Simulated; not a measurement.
```csv
atom,x (Å),y (Å),z (Å)
C,-0.3226,-1.9637,0.5813
N,-0.0973,-0.6227,0.1853
O,1.9300,1.1719,-1.0927
O,-1.1570,1.5439,-1.5884
O,0.0698,2.1736,1.2420
Ta,0.1844,1.0546,-0.3099
H,0.5499,-2.6068,0.3648
H,-1.1898,-2.4053,0.0572
H,-0.5234,-2.0425,1.6653
H,2.6338,0.5411,-1.2579
H,-1.9018,1.0879,-1.9857
H,-0.0988,2.0129,2.1727
```

Geometry: PBE0-D4/def2-SVP; core potentials replace the inner electrons of Ta.

These are results of isolated molecule in a Gaussian basis; Kohn-Sham density functional theory, functional PBE0, not measurements.

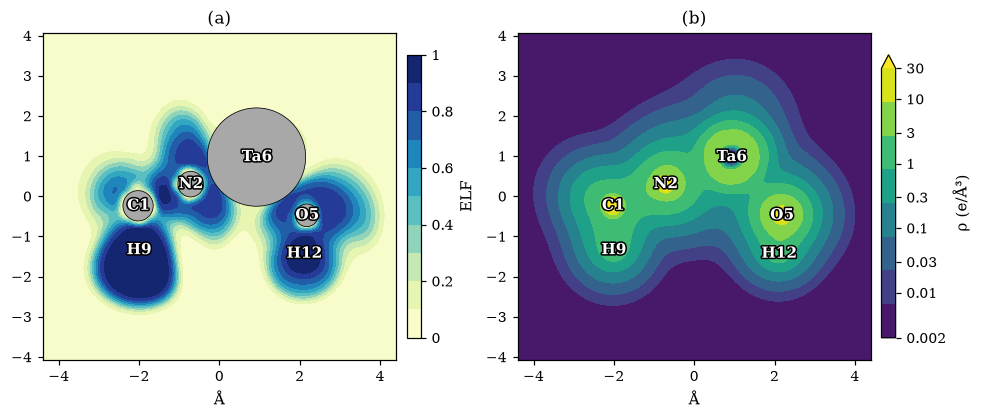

CH$_{6}$NO$_{3}$Ta. (a) ELF; (b) electron density on the plane of atoms Ta6, O5 and H12. Grey discs cover the atomic cores in the ELF map.

### What does the map show?

Atoms in the plane: C, N, O, Ta and H. C–N (1.42 Å): ρ is about 2 e/Å³ halfway; the ELF peaks at about 0.95 between the atoms: a covalent bond. Ta–N (1.77 Å): ρ at the midpoint is about 1.4 e/Å³; the ELF peaks at about 0.75 in the valence shell of N, 0.5 Å from its nucleus, and drops to about 0.30 between the two atoms. Ta–O (1.92 Å): ρ is about 0.96 e/Å³ halfway; the ELF peaks at about 0.85 in the valence shell of O, 0.6 Å from its nucleus, and drops to about 0.20 between the two atoms. O–H (0.96 Å): ρ is about 3.7 e/Å³ halfway; the ELF climbs to about 1 towards the hydrogen, as it does in any bond to H; a covalent bond by its length. C–H (1.11 Å): ρ at the midpoint is about 1.9 e/Å³; the ELF climbs to about 1 towards the hydrogen: a covalent bond by its length.

The run behind this (12 atoms in its input) took 8.4 s (wall time) on 2 threads of Arm Neoverse V2. Launch command: `dft run input.yaml --threads 2 --pin off --max-ram 6090MiB --events-out events.jsonl --progress --plain --runs-dir runs`. The host was shared with other jobs. The program was a development build.
